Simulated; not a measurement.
# Na on Cu(100): the work function

The potential energy of an electron, averaged over planes parallel to the surface, for a clean slab of Cu(100) and one with Na on its upper face (PBE). Zero is each slab's Fermi level.

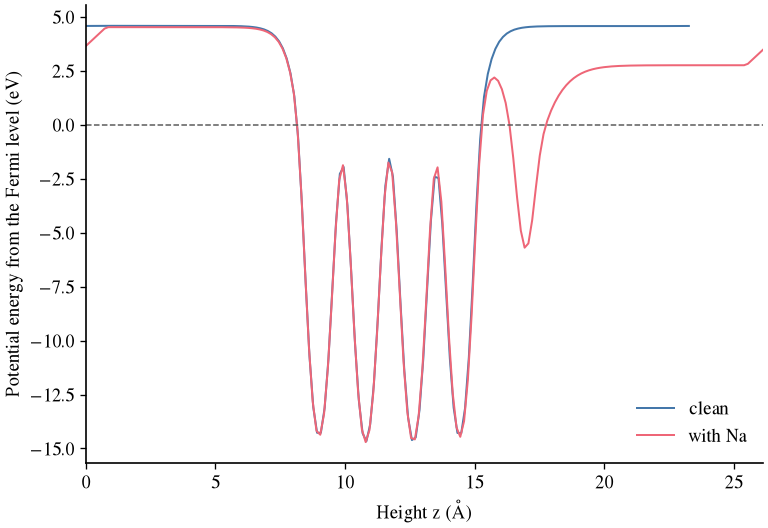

There is one Na atom to 13.0 Å² of surface. Na lowers the work function of the covered face from 4.57 to 2.76 eV; the bare lower face of the same slab stays at 4.52 eV. A drop means that the layer carries a dipole with its positive end outwards, of 0.13 e Å for each adsorbate. The slopes at the cell's edges are the counter-step of the dipole correction.

Unless a measurement is named, the values are calculated.

Wall times of the underlying runs (PBE, cutoff 420 eV), all on 4 threads of Arm Neoverse V1, shared host:

| run | formula | atoms | k-mesh | wall time |
| --- | --- | --- | --- | --- |
| relaxation of atoms | Cu | 4 | 12×12×1 | 20 s |
| relaxation of atoms and DOS | NaCu8 | 18 | 6×6×1 | 8.6 min |
